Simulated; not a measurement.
Molecular dynamics, with input and output: Si$_{16}$B (part 1 of 4)

System: Si$_{16}$B (defect cell, 17 atoms in the cell).
Method: DFT PBE-D3(BJ), scalar-relativistic, plane waves, PAW, PAW set soft_1, spin-polarised.

It belongs to a series of runs on one base structure; here: dynamics from the last frame of the run before. Figures and captions count atoms from 1; the log counts them from 0 in places.

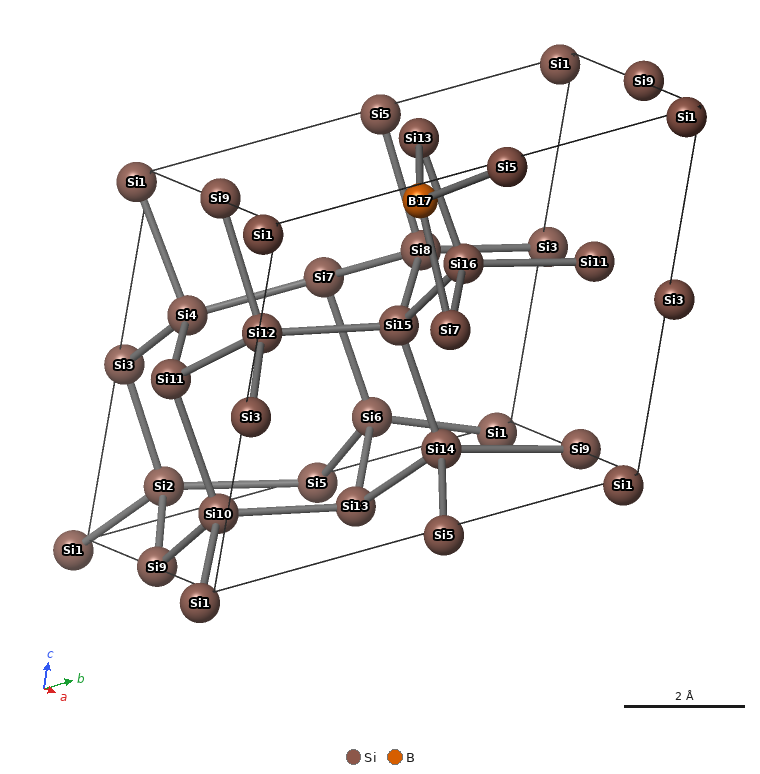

Fig. 1: The structure as given in the input (ball-and-stick view of the cell of the calculation, seen slightly off an axis; atoms are numbered from 1 in the order of the input). An atom can appear more than once, as a periodic image.

### Input file
```yaml
crystal:
  lattice:
    - [0.0, 5.43, 5.43]
    - [5.43, 0.0, 5.43]
    - [5.43, 5.43, 0.0]
  atoms:
    - { symbol: Si, position: [-0.00954727, -0.02729047, -0.02235783] }
    - { symbol: Si, position: [0.09342644, 0.13526591, 0.11387768] }
    - { symbol: Si, position: [-0.00429643, 0.01831195, 0.46829236] }
    - { symbol: Si, position: [0.15435643, 0.10044975, 0.59820144] }
    - { symbol: Si, position: [0.00116649, 0.54535829, -0.02000811] }
    - { symbol: Si, position: [0.11995559, 0.61305021, 0.15323851] }
    - { symbol: Si, position: [0.00633612, 0.47224936, 0.5618182] }
    - { symbol: Si, position: [0.13701149, 0.65715157, 0.59524229] }
    - { symbol: Si, position: [0.46166859, 0.02905403, -0.01748946] }
    - { symbol: Si, position: [0.61435807, 0.1072334, 0.12335259] }
    - { symbol: Si, position: [0.51532067, -0.03476996, 0.51977126] }
    - { symbol: Si, position: [0.61965948, 0.13681381, 0.60473434] }
    - { symbol: Si, position: [0.50511911, 0.48098161, 0.00803727] }
    - { symbol: Si, position: [0.61924535, 0.63079711, 0.13233161] }
    - { symbol: Si, position: [0.52108473, 0.50530563, 0.49411593] }
    - { symbol: Si, position: [0.63035923, 0.60304872, 0.64630703] }
    - { symbol: B, position: [0.85383961, 0.39358043, 0.91596653], spin: 1.0 }
magnetization:
  spin_polarized: true
basis:
  ecutwfc: 420.0
kpoints:
  mp_grid: { grid: [2, 2, 2] }
hamiltonian:
  xc: pbe
  dispersion: d3bj
  pseudopotentials: { kind: paw, paw: { folder: soft_1 } }
scf:
  occupations: { method: fermi_dirac, width: 0.05 }
  lower_state_search: "off"
md:
  timestep: 1
  n_steps: 80
  ensemble: nve
  temperature: 1680.0
  initial_velocities: maxwell_boltzmann
  seed: 252983
```

Command:
```bash
dft run input.yaml --threads 1 --pin off --max-ram 3072MiB --backend cpu --events-out ev --progress --plain --runs-dir out
```

### Output
```
Warning: md: disabling space-group detection — thermal motion breaks the input geometry's symmetry, so no spatial operation reduces the k-mesh or symmetrises the density; time reversal is kept, so that k and −k are solved as one point where they differ and the mesh holds both, and exact exchange and, on two spinor components, a DFT+U term hold to it where the run has them: on two components no moment then forms, and a state that bears one, which a typed moment (crystal.atoms[].spin; refused beside efield: under a hybrid functional) reaches, can lie lower, under hf by electronvolts; crystal.symmetry.detect: false (a key that needs symmetry detection or time reversal refuses this as the deck is read) with time_reversal: false beside it drops time reversal too
Engine: dft, aarch64-unknown-linux-gnu
Pseudopotentials: kind: paw
Pseudopotential: Si, paw, valence charge 4, recommended cutoff 420 eV (normal), [file]
Pseudopotential: B, paw, valence charge 3, recommended cutoff 420 eV (normal), [file]
Functional definition: PBE
  parameter kappa = 0.804
  parameter beta = 0.06672455060314922
  exchange = pbe_x(kappa = kappa, mu = beta*pi^2/3)
  correlation = pbe_c(beta = beta)
Crystal: 17 atoms, lattice volume = 320.206 Å³
Basis set: ecut = 420 eV, 6231 PW (Γ), exchange–correlation on 108×108×108 points (8 copies of the dense FFT grid, shifted against one another)
Bands: 51, of which v1, the nominal top of the filled ones, is band 34 counted from 1 (33 counted from 0)
Symmetry: 1 space group operations
k-points: 8
Non-local potential: Si, projectors of the file, l = 0: 2, l = 1: 2, l = 2: 1
Non-local potential: B, projectors of the file, l = 0: 2, l = 1: 2, l = 2: 1
PAW form: soft (Blöchl's): semilocal exchange-correlation on the pseudo side does not see the compensation charge
PAW one-centre angular grid: Si, 110 points (default); XC on 64 Gauss nodes
PAW one-centre angular grid: B, 110 points (default); XC on 64 Gauss nodes
Initial density: superposition of atomic densities (chi_scale 0.1, normalization cell)
Starting moments: Σ|m| = 1 μB on 1 of 17 sites
Initial wavefunctions: pseudopotential atomic-orbital guess
Functional: x = pbe(κ = 0.804, μ = 0.2195149727645171), c = pbe(β = 0.06672455060314922)
SCF iter   1: F=—  HF=-10329.739386 eV  |F-HF|=—  |Δ(HF+E_count)|=         —  Δρ=2.46e-2 (↑2.25e-2 ↓2.46e-2)  dr2=7.42e0  dr2_m=7.23e-2  M=0.241 μB ∫|m|=0.426 μB  β_m=0.30  ethr=3.10e-3  ⟨swp⟩=9.7  Hψ=4935  notcnv=0  defer=44
preconditioner: auto → Kerker (q_TF=auto, 2.102 Å⁻¹)  [metal: Δε(μ)=0.022 eV  Ē_g=7.985 eV  σ=0.050 eV  W_gap=0.11  n_scr=58 (ndim 8)  ℏωp=17.0 eV  f_vac=0.000  D(μ)=3.38/eV (n_scr^D=14)]
spin=Collinear: Kerker preconditioning applied to the charge; magnetization (m = ρ↑ − ρ↓) channel mixes plain (no charge-response kernel on spin).
SCF iter   2: F=—  HF=-10329.077296 eV  |F-HF|=—  |Δ(HF+E_count)|=   6.62e-1  Δρ=1.87e-2 (↑1.74e-2 ↓1.87e-2)  dr2=4.30e0  dr2_m=4.95e-2  M=0.131 μB ∫|m|=0.331 μB  β_m=0.30  ethr=3.10e-3  ⟨swp⟩=1.1  Hψ=945  notcnv=0  defer=57
SCF iter   3: F=—  HF=-10328.119412 eV  |F-HF|=—  |Δ(HF+E_count)|=   9.58e-1  Δρ=5.51e-3 (↑5.51e-3 ↓3.35e-3)  dr2=2.20e-1  dr2_m=3.28e-2  M=0.121 μB ∫|m|=0.253 μB  β_m=0.30  ethr=3.10e-3  ⟨swp⟩=3.4  Hψ=1346  notcnv=0  defer=57
SCF iter   4: F=—  HF=-10328.134484 eV  |F-HF|=—  |Δ(HF+E_count)|=   1.51e-2  Δρ=3.34e-3 (↑3.34e-3 ↓2.93e-3)  dr2=5.98e-2  dr2_m=2.05e-2  M=0.082 μB ∫|m|=0.208 μB  β_m=0.30  ethr=3.29e-4  ⟨swp⟩=3.2  Hψ=1245  notcnv=0  defer=108
SCF iter   5: F=—  HF=-10328.163359 eV  |F-HF|=—  |Δ(HF+E_count)|=   2.89e-2  Δρ=2.63e-3 (↑2.18e-3 ↓2.63e-3)  dr2=1.92e-2  dr2_m=1.29e-2  M=0.060 μB ∫|m|=0.170 μB  β_m=0.30  ethr=8.92e-5  ⟨swp⟩=2.4  Hψ=1262  notcnv=0  defer=104
SCF iter   6: F=—  HF=-10328.184921 eV  |F-HF|=—  |Δ(HF+E_count)|=   2.16e-2  Δρ=1.72e-3 (↑1.66e-3 ↓1.72e-3)  dr2=8.93e-4  dr2_m=8.26e-3  M=0.046 μB ∫|m|=0.139 μB  β_m=0.30  ethr=2.87e-5  ⟨swp⟩=2.1  Hψ=1368  notcnv=0  defer=104
SCF iter   7: F=—  HF=-10328.191323 eV  |F-HF|=—  |Δ(HF+E_count)|=   6.40e-3  Δρ=1.35e-3 (↑1.35e-3 ↓1.35e-3)  dr2=3.09e-4  dr2_m=5.29e-3  M=0.037 μB ∫|m|=0.114 μB  β_m=0.30  ethr=1.33e-6  ⟨swp⟩=2.1  Hψ=1253  notcnv=0  defer=104
SCF iter   8: F=—  HF=-10328.195341 eV  |F-HF|=—  |Δ(HF+E_count)|=   4.02e-3  Δρ=1.09e-3 (↑1.09e-3 ↓1.06e-3)  dr2=3.22e-5  dr2_m=3.38e-3  M=0.029 μB ∫|m|=0.093 μB  β_m=0.30  ethr=4.62e-7  ⟨swp⟩=2.5  Hψ=1275  notcnv=0  defer=104
Mixer restart at iter 8: flushing history
spin-set hold released at iteration 8 (site moments contracting): the magnetisation degrees of freedom join the quasi-Newton model from the next iteration; the mixer history was flushed
SCF iter   9: F=—  HF=-10328.197834 eV  |F-HF|=—  |Δ(HF+E_count)|=   2.49e-3  Δρ=8.64e-4 (↑8.64e-4 ↓8.54e-4)  dr2=1.86e-5  dr2_m=2.16e-3  M=0.023 μB ∫|m|=0.076 μB  β_m=0.55  ethr=4.81e-8  ⟨swp⟩=3.1  Hψ=1725  notcnv=0  defer=104
SCF iter  10: F=—  HF=-10328.202253 eV  |F-HF|=—  |Δ(HF+E_count)|=   4.42e-3  Δρ=1.57e-4 (↑1.57e-4 ↓1.49e-4)  dr2=2.79e-6  dr2_m=6.89e-5  M=0.004 μB ∫|m|=0.018 μB  β_m=0.78  ethr=2.77e-8  ⟨swp⟩=4.1  Hψ=2046  notcnv=0  defer=105
SCF iter  11: F=—  HF=-10328.202397 eV  |F-HF|=—  |Δ(HF+E_count)|=   1.44e-4  Δρ=1.97e-5 (↑1.96e-5 ↓1.97e-5)  dr2=3.62e-7  dr2_m=1.11e-6  M=0.000 μB ∫|m|=0.003 μB  β_m=0.89  ethr=4.16e-9  ⟨swp⟩=3.9  Hψ=1855  notcnv=0  defer=105
iter 12 did not close the SCF: its close was put off for a magnetic moment that had not settled (scf_convergence_deferred on its scf_iter line)
SCF iter  12: F=-10328.202401 eV  HF=-10328.202401 eV  |F-HF|=3.59e-8  |Δ(HF+E_count)|=   3.78e-6  Δρ=3.06e-6 (↑2.95e-6 ↓3.06e-6)  dr2=6.63e-8  dr2_m=2.21e-8  M=0.000 μB ∫|m|=0.001 μB  β_m=0.95  ethr=1.49e-10  ⟨swp⟩=5.3  Hψ=2955  notcnv=0
iter 13 did not close the SCF: its close was put off for a magnetic moment that had not settled (scf_convergence_deferred on its scf_iter line)
SCF iter  13: F=-10328.202401 eV  HF=-10328.202401 eV  |F-HF|=3.35e-10  |Δ(HF+E_count)|=   9.20e-8  Δρ=7.87e-7 (↑7.87e-7 ↓7.75e-7)  dr2=1.26e-8  dr2_m=9.29e-10  M=0.000 μB ∫|m|=0.000 μB  β_m=0.97  ethr=9.89e-11  ⟨swp⟩=2.6  Hψ=2671  notcnv=0
iter 14 did not close the SCF: its close was put off for a magnetic moment that had not settled (scf_convergence_deferred on its scf_iter line)
SCF iter  14: F=-10328.202401 eV  HF=-10328.202401 eV  |F-HF|=1.84e-10  |Δ(HF+E_count)|=   5.09e-9  Δρ=2.69e-7 (↑2.25e-7 ↓2.69e-7)  dr2=1.52e-9  dr2_m=8.05e-11  M=-0.000 μB ∫|m|=0.000 μB  β_m=0.99  ethr=1.88e-11  ⟨swp⟩=1.2  Hψ=2128  notcnv=0
SCF iter  15: F=-10328.202401 eV  HF=-10328.202401 eV  |F-HF|=1.82e-11  |Δ(HF+E_count)|=  5.07e-10  Δρ=7.49e-8 (↑7.49e-8 ↓6.85e-8)  dr2=7.26e-11  dr2_m=9.79e-12  M=-0.000 μB ∫|m|=0.000 μB  ethr=2.28e-12  ⟨swp⟩=1.0  Hψ=2171  notcnv=0
WARN: the starting moments were not kept: the SCF closed with an absolute magnetisation of 1.1e-5 μB, where they sum to 1 μB in size (1 site). That is at most 0.1 of that sum. Measured as dr2_m measures the in/out step, that magnetisation stands 3.1e-12 eV from none, at or under the dr2_threshold of 1.0e-7 eV: it is no larger than a step whose dr2_m would equal this threshold. The system may hold no moment; this SCF shows only that its start led to no more than that. To try another start: raise the starting moments (crystal.atoms[].spin, magnetization.per_species, magnetization.initial_magnetization, or on a non-collinear deck that types none of these the spinor_matrix: blocks that start its atoms; where the total moment is fixed, keep their sum and leave initial_magnetization as it is; typed ones take the place of any that the run laid by itself, positive ones on a crystal's lanthanoids without a Hubbard term where scf.initial_density.shell_occupations: [] is typed) or, if the notice of its spin-set hold's release reads "site moments contracting" or "site moments show no strong build", lengthen the hold (scf.mixing.spin_hold: { on: { confirm: 4 } }). Each may lead to a state that holds a moment. A second SCF, from the converged charge density, with the starting moments and any scf.initial_density.shell_occupations laid on it anew, would have followed, and was not run: the deck does not ask for one (magnetization.retry_lost_moments is false, the default). To let it run, set magnetization.retry_lost_moments: true and run the deck again, where that key's refused combinations let it; where memory then withholds it, that run's warning says so.
SCF 1 converged in 15 iterations: F = -10328.202401 eV  dr2 = 7.26e-11
  greatest PAW one-centre occupation: 0.649 electrons in one spin orbital (limit 2), on the Si atom at site 5 (counted from 0), in its partial waves of l = 0
md step     0: t =     0.00 fs  T =  1680.0 K  F+E_penalty+E_count = -10328.20240065 eV  E_kin = 3.474509 eV  conserved = -10324.72789188 eV  (15 SCF iters)
Initial density: handed on by an earlier stage of this run
Starting moments: Σ|m| = 1 μB on 1 of 17 sites; this step starts from the density that it was given
Initial wavefunctions: those handed on with the density
iter 1 solved again at ethr=1.07e-5 eV; its pass at ethr=3.10e-3 eV (dr2=7.16e-3 eV) is discarded
SCF iter   1: F=—  HF=-10328.258373 eV  |F-HF|=—  |Δ(HF+E_count)|=         —  Δρ=6.49e-4 (↑6.19e-4 ↓6.49e-4)  dr2=9.24e-3  dr2_m=4.45e-5  M=0.000 μB ∫|m|=0.007 μB  β_m=0.30  ethr=1.07e-5  ⟨swp⟩=5.0  Hψ=3920  notcnv=0
preconditioner: auto → Resta (q_TF=auto, 2.102 Å⁻¹)  ε∞=5.7  [insulator: Δε(μ)=0.248 eV  Ē_g=7.866 eV  σ=0.050 eV  W_gap=0.85  n_scr=58 (ndim 8)  ℏωp=17.0 eV  f_vac=0.000  D(μ)=1.84/eV (n_scr^D=8)  ε∞_Penn≈5.7]
spin=Collinear: Resta preconditioning applied to the charge; magnetization (m = ρ↑ − ρ↓) channel mixes plain (no charge-response kernel on spin).
SCF iter   2: F=—  HF=-10328.257087 eV  |F-HF|=—  |Δ(HF+E_count)|=   1.29e-3  Δρ=4.39e-4 (↑4.15e-4 ↓4.39e-4)  dr2=3.17e-3  dr2_m=2.66e-5  M=0.000 μB ∫|m|=0.005 μB  β_m=0.53  ethr=1.07e-5  ⟨swp⟩=1.0  Hψ=816  notcnv=0
SCF iter   3: F=—  HF=-10328.256480 eV  |F-HF|=—  |Δ(HF+E_count)|=   6.07e-4  Δρ=1.06e-4 (↑1.04e-4 ↓1.06e-4)  dr2=9.59e-5  dr2_m=3.61e-6  M=0.000 μB ∫|m|=0.003 μB  β_m=0.62  ethr=4.73e-6  ⟨swp⟩=2.7  Hψ=1167  notcnv=0
[...]
the starting moments were not kept: the SCF closed with an absolute magnetisation of 6.0e-6 μB, where they sum to 1 μB in size (1 site). That is at most 0.1 of that sum. Measured as dr2_m measures the in/out step, that magnetisation stands 9.7e-13 eV from none, at or under the dr2_threshold of 1.0e-7 eV: it is no larger than a step whose dr2_m would equal this threshold.
md step     1: t =     1.00 fs  T =  1706.1 K  F+E_penalty+E_count = -10328.25646039 eV  E_kin = 3.528499 eV  conserved = -10324.72796108 eV  (8 SCF iters, 3 dispersion substeps)
[... from here on the SCF iterations and repeated set-up lines of each step are left out, up to the last step ...]
md step     2: t =     2.00 fs  T =  1721.8 K  F+E_penalty+E_count = -10328.28900475 eV  E_kin = 3.561004 eV  conserved = -10324.72800076 eV  (8 SCF iters, 3 dispersion substeps)
md step     3: t =     3.00 fs  T =  1726.9 K  F+E_penalty+E_count = -10328.29950267 eV  E_kin = 3.571492 eV  conserved = -10324.72801076 eV  (8 SCF iters, 3 dispersion substeps)
md step     4: t =     4.00 fs  T =  1721.3 K  F+E_penalty+E_count = -10328.28794796 eV  E_kin = 3.559960 eV  conserved = -10324.72798806 eV  (8 SCF iters, 3 dispersion substeps)
md step     5: t =     5.00 fs  T =  1705.4 K  F+E_penalty+E_count = -10328.25488687 eV  E_kin = 3.526959 eV  conserved = -10324.72792836 eV  (8 SCF iters, 3 dispersion substeps)
md step     6: t =     6.00 fs  T =  1679.6 K  F+E_penalty+E_count = -10328.20146119 eV  E_kin = 3.473633 eV  conserved = -10324.72782836 eV  (8 SCF iters, 3 dispersion substeps)
md step     7: t =     7.00 fs  T =  1644.8 K  F+E_penalty+E_count = -10328.12943590 eV  E_kin = 3.401747 eV  conserved = -10324.72768876 eV  (8 SCF iters, 3 dispersion substeps)
md step     8: t =     8.00 fs  T =  1602.2 K  F+E_penalty+E_count = -10328.04116370 eV  E_kin = 3.313643 eV  conserved = -10324.72752029 eV  (8 SCF iters, 3 dispersion substeps)
md step     9: t =     9.00 fs  T =  1553.1 K  F+E_penalty+E_count = -10327.93944234 eV  E_kin = 3.212106 eV  conserved = -10324.72733658 eV  (8 SCF iters, 3 dispersion substeps)
md step    10: t =    10.00 fs  T =  1499.0 K  F+E_penalty+E_count = -10327.82733349 eV  E_kin = 3.100187 eV  conserved = -10324.72714600 eV  (7 SCF iters, 3 dispersion substeps)
md step    11: t =    11.00 fs  T =  1441.4 K  F+E_penalty+E_count = -10327.70802579 eV  E_kin = 2.981071 eV  conserved = -10324.72695431 eV  (7 SCF iters, 3 dispersion substeps)
md step    12: t =    12.00 fs  T =  1381.9 K  F+E_penalty+E_count = -10327.58473027 eV  E_kin = 2.857960 eV  conserved = -10324.72677077 eV  (7 SCF iters, 3 dispersion substeps)
md step    13: t =    13.00 fs  T =  1321.9 K  F+E_penalty+E_count = -10327.46056021 eV  E_kin = 2.733957 eV  conserved = -10324.72660285 eV  (8 SCF iters, 3 dispersion substeps)
```

Time and hardware: the PBE-D3(BJ) dynamics run behind this (17 atoms in its input) took 21 min on one thread of Arm Neoverse V1, with a peak memory of 0.63 GiB. The host was shared, so the time is rough. The program was a development build.
